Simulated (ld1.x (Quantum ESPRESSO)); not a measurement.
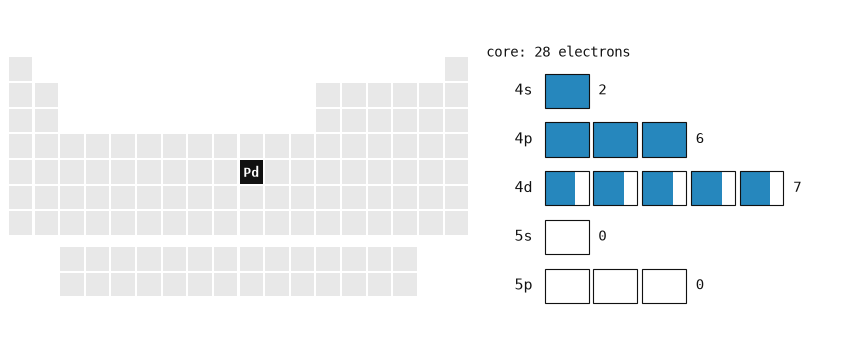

*Left, the place of palladium in the periodic table; right, the valence shells of the reference configuration: a box for each of the 2l + 1 orbitals, shaded by the share of the shell that is filled, with the electron count at the right.*

**Run report: Pd, pseudopotential generation**

System: palladium (Pd, Z = 46), core [Ar] 3d10, reference valence 4s2 4p6 4d7 5s0 5p0 (an ion of charge +3), valence charge 18.
Method: PAW potential, BLYP, scalar-relativistic, made with ld1.x (Quantum ESPRESSO) 7.5.

## The input
```
 &input
   title='Pd', zed=46., rel=1, dft='BLYP', iswitch=3,
   config='[Kr] 4d7 5s0 5p0',
   nld=3, rlderiv=2.30, eminld=-11.0, emaxld=5.0, deld=0.04
 /
 &inputp
   pseudotype=3, lpaw=.true., tm=.true., lloc=-1, rcloc=1.95,
   nlcc=.true., new_core_ps=.true., rcore=0.95,
   which_augfun='PSQ', rmatch_augfun_nc=.true.,
   file_pseudopw='Pd.UPF', file_wfcaegen='ae.wfc', file_wfcncgen='nc.wfc', file_beta='beta', file_chi='chi', file_wfcusgen='us.wfc'
 /
6
4S  1  0   2.00   0.00  1.20  1.55  0.0
5S  2  0   0.00   0.00  1.20  1.55  0.0
4P  2  1   6.00   0.00  1.85  2.10  0.0
5P  3  1   0.00   0.00  1.85  2.10  0.0
4D  3  2   7.00   0.00  1.15  1.55  0.0
4D  3  2   0.00  -2.30  1.15  1.55  0.0
 &test
   configts(1)='4s2 4p6 4d7 5s0 5p0'
 /
```

Command:
```bash
ld1.x < Pd.in > Pd.out
```

## The program's output
```
     Program LD1 v.7.5
     --------------------------- All-electron run ----------------------------

     Pd
     scalar relativistic calculation

     atomic number is 46.00
     dft =BLYP   lsd =0 sic =0 latt =0  beta=0.20 tr2=1.0E-14
     Exchange-correlation= BLYP
                           (   1   3   1   3   0   0   0)
     mesh =1235 r(mesh) =  99.12271 a.u. xmin = -7.00 dx = 0.01250
     1 Ry =  13.60569312 eV, c = 137.03599908

     n l     nl                  e(Ry)          e(Ha)          e(eV)
     1 0     1S 1( 2.00)     -1779.5623      -889.7812    -24212.1788
     2 0     2S 1( 2.00)      -262.4517      -131.2259     -3570.8373
     2 1     2P 1( 6.00)      -235.6412      -117.8206     -3206.0615
     3 0     3S 1( 2.00)       -49.8023       -24.9012      -677.5951
     3 1     3P 1( 6.00)       -40.9927       -20.4964      -557.7343
     4 0     4S 1( 2.00)        -9.2563        -4.6281      -125.9378
     4 1     4P 1( 6.00)        -6.7090        -3.3545       -91.2803
     3 2     3D 1(10.00)       -26.9963       -13.4981      -367.3028
     4 2     4D 1( 7.00)        -3.0513        -1.5257       -41.5152
     5 0     5S 1( 0.00)        -2.2683        -1.1341       -30.8613
     5 1     5P 1( 0.00)        -1.7294        -0.8647       -23.5295

     final scf error:  2.8E-15 reached in  24 iterations

     Etot =  -10088.217272 Ry,   -5044.108636 Ha, -137257.188357 eV

     Ekin =   10464.899032 Ry,    5232.449516 Ha,  142382.204787 eV
     Encl =  -24247.585594 Ry,  -12123.792797 Ha, -329905.208565 eV
     Eh   =    3980.714739 Ry,    1990.357369 Ha,   54160.383142 eV
     Exc  =    -286.245448 Ry,    -143.122724 Ha,   -3894.567722 eV

     normalization and overlap integrals

     s(1S/1S) =  1.000000  <r> =   0.0319  <r2> =    0.0014  r(max) =   0.0207
     s(2S/2S) =  1.000000  <r> =   0.1383  <r2> =    0.0226  r(max) =   0.1175
     s(2P/2P) =  1.000000  <r> =   0.1206  <r2> =    0.0178  r(max) =   0.0938
     s(3S/3S) =  1.000000  <r> =   0.3794  <r2> =    0.1647  r(max) =   0.3401
     s(3P/3P) =  1.000000  <r> =   0.3788  <r2> =    0.1666  r(max) =   0.3358
     s(4S/4S) =  1.000000  <r> =   0.9371  <r2> =    0.9940  r(max) =   0.8469
     s(4P/4P) =  1.000000  <r> =   1.0232  <r2> =    1.1966  r(max) =   0.9015
     s(3D/3D) =  1.000000  <r> =   0.3576  <r2> =    0.1526  r(max) =   0.2819
     s(4D/4D) =  1.000000  <r> =   1.3097  <r2> =    2.0278  r(max) =   1.0606
     s(5S/5S) =  1.000000  <r> =   2.4020  <r2> =    6.4544  r(max) =   2.1627
     s(5P/5P) =  1.000000  <r> =   2.7947  <r2> =    8.7456  r(max) =   2.5127

     ------------------------ End of All-electron run ------------------------

     --------------------- Generating PAW atomic setup --------------------

      Generating local potential from pseudized AE potential:
      Matching radius rcloc =   1.9500

      Local pseudo, rcloc= 1.957 Estimated cut-off energy=     6.01 Ry

      Computing core charge for nlcc:

       r > 0.96 : true rho core
      Core charge pseudized with two Bessel functions
      Integrated core pseudo-charge :   2.97
      Wfc-us  4S rcutus= 1.563  Estimated cut-off energy=    22.80 Ry
      Wfc-us  5S rcutus= 1.563  Estimated cut-off energy=    46.50 Ry
      Wfc-us  4P rcutus= 2.109  Estimated cut-off energy=    20.18 Ry
      Wfc-us  5P rcutus= 2.109  Estimated cut-off energy=    15.86 Ry
      Wfc-us  4D rcutus= 1.563  Estimated cut-off energy=    47.59 Ry
      Wfc-us  4D rcutus= 1.563  Estimated cut-off energy=    51.05 Ry

     Required augmentation: PSQ   radius:    2.100000

     Q pseudized with Bessel functions
     Expected ecutrho=     310.1390 due to l1=  2   l2=  2

 %%%%%%%%%%%%%%%%%%%%%%%%%%%%%%%%%%%%%%%%%%%%%%%%%%%%%%%%%%%%%%%%%%%%%%%%%%%%%%
     Error in routine new_paw_hamiltonian (1):
     negative rho
 %%%%%%%%%%%%%%%%%%%%%%%%%%%%%%%%%%%%%%%%%%%%%%%%%%%%%%%%%%%%%%%%%%%%%%%%%%%%%%

     stopping ...
```

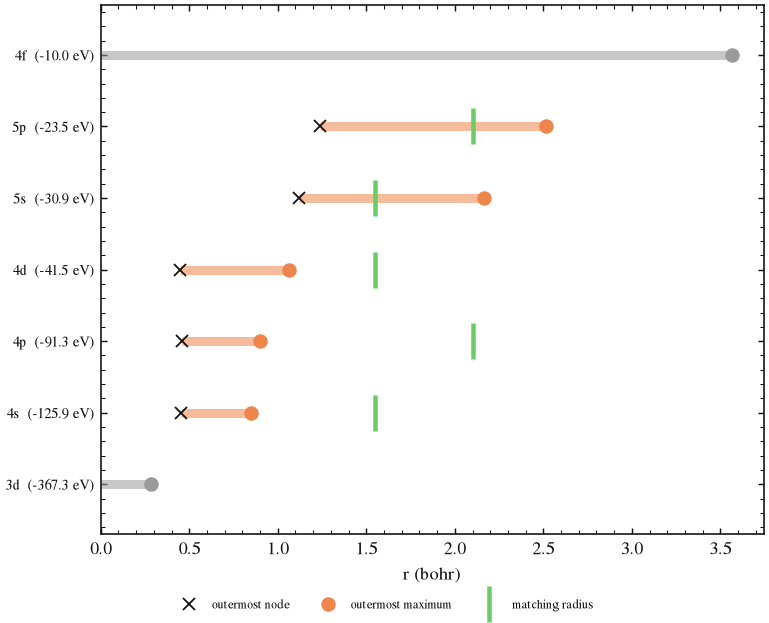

*Outer shells of the all-electron reference atom: each bar runs from the outermost node (or the nucleus) to the outermost maximum of u(r); the tick is the radius chosen for the pseudo-wave. Shells without a tick have no pseudo-wave of their own. Levels, nodes and maxima are from ld1.x, scalar-relativistic.*

- Radii against the shells: 4s: 1.55 bohr, outside the maximum; 4p: 2.10 bohr, outside the maximum; 4d: 1.55 bohr, outside the maximum; 5s: 1.55 bohr, between node and maximum; 5p: 2.10 bohr, between node and maximum.

## Outcome

| quantity | value |
| --- | --- |
| outcome | ended with an error |
| hardware | 1 CPU thread, shared host |
| wall time | 0.77 s |

## What went wrong

The generator stopped with the message “new_paw_hamiltonian: negative rho”. In words: the spherical valence density built from the smooth waves and the augmentation charge turned negative at some radius.
